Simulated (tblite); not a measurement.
## Frequency calculation of C2H8N2O2Si2

The run: frequency calculation of C2H8N2O2Si2. Method and program: GFN2-xTB harmonic vibrations, gas phase (tblite 0.8.0).

It belongs to a series of runs on one base structure; here: H on Si replaced by COOCH3.

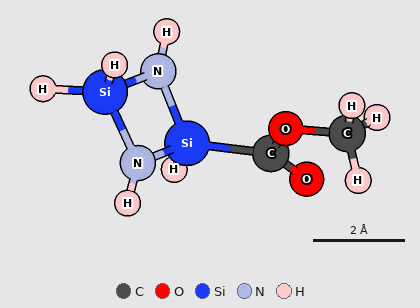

**Figure 1.** The input geometry (ball-and-stick view, seen at a tilt). Bond lengths as drawn: C–H 1.09 Å, C–O 1.21 to 1.42 Å, C–Si 1.91 Å, H–N 1.00 Å, H–Si 1.46 Å and N–Si 1.74 Å.

## Summary

| quantity | value |
| --- | --- |
| outcome | converged |
| total energy | −703.4974 eV |
| zero-point energy | 66.1030 kcal/mol |
| hardware | 1 CPU thread, shared host |
| wall time | 1.1 s |
| peak memory | 0.18 GiB |

## Input file
```
{"job": {"kind": "ir", "xc": "GFN2-xTB", "basis": "xTB"}, "charge": 0, "multiplicity": 1}
C      2.921177     0.554089    -0.091170
O      1.516044     0.327383    -0.074881
C      1.098262    -0.885228     0.287783
O      1.850762    -1.779571     0.592275
Si    -0.805684    -1.022861     0.263113
N     -1.649829     0.252105     1.086585
Si    -2.524563     0.844696    -0.299929
N     -1.585266    -0.358899    -1.139197
H      3.318214     0.529562     0.925811
H      3.071593     1.533973    -0.536662
H      3.419931    -0.219296    -0.678710
H     -1.194207    -2.384092     0.622320
H     -1.711234     0.489640     2.058387
H     -3.951646     0.539263    -0.259758
H     -2.210814     2.221141    -0.664334
H     -1.570337    -0.632960    -2.103045
```

The first line tells a small driver script what to run in tblite; the rest is the geometry in Å.

Run as:
```bash
OMP_NUM_THREADS=1 python <driver script> task.json out
```

## Output
```
mode    cm-1     km/mol
  1     -22.8      0.12
  2      24.6      2.55
  3      54.3      1.78
  4      88.7      0.00
  5     133.0     27.99
  6     175.8      3.65
  7     192.4      2.10
  8     236.7     64.82
  9     305.9      1.46
 10     370.7    186.53
 11     409.5      0.27
 12     433.7      0.29
 13     484.9     12.79
 14     486.3      5.17
 15     546.8     27.16
 16     553.2     93.33
 17     614.4     76.76
 18     692.2    177.43
 19     752.7      0.17
 20     775.4    297.51
 21     796.9      3.50
 22     837.6    144.59
 23     863.2    402.75
 24     930.8      3.14
 25     987.8     24.38
 26    1062.7      1.13
 27    1100.7    376.49
 28    1115.8      7.50
 29    1137.8     73.43
 30    1164.0    154.55
 31    1379.9      3.71
 32    1442.3      6.98
 33    1464.8      3.44
 34    1736.0    327.86
 35    2251.8    382.83
 36    2272.4    525.79
 37    2285.3    220.50
 38    2976.4     16.67
 39    2989.4     16.27
 40    3043.2     10.59
 41    3530.5      3.36
 42    3539.5      0.06
```

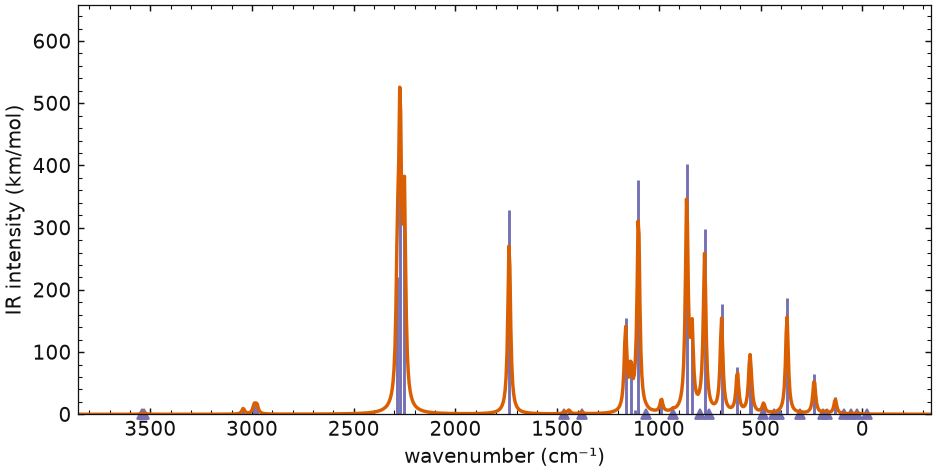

**Figure 2.** Harmonic infrared spectrum, unscaled: sticks (degenerate modes added up, dark ones marked on the axis) with a Lorentzian envelope of 16 cm⁻¹ full width, scaled to the tallest stick; imaginary modes are drawn at negative wavenumbers. 42 modes from 23i to 3540 cm⁻¹, 1 imaginary beyond 8i (23i cm⁻¹): not a clean minimum; so soft a mode can be a shallow saddle, an incomplete relaxation or noise of the force constants. The strongest line is at 2272 cm⁻¹ (526 km/mol).

Hardware: one thread of Intel Xeon. The machine was shared with other jobs.
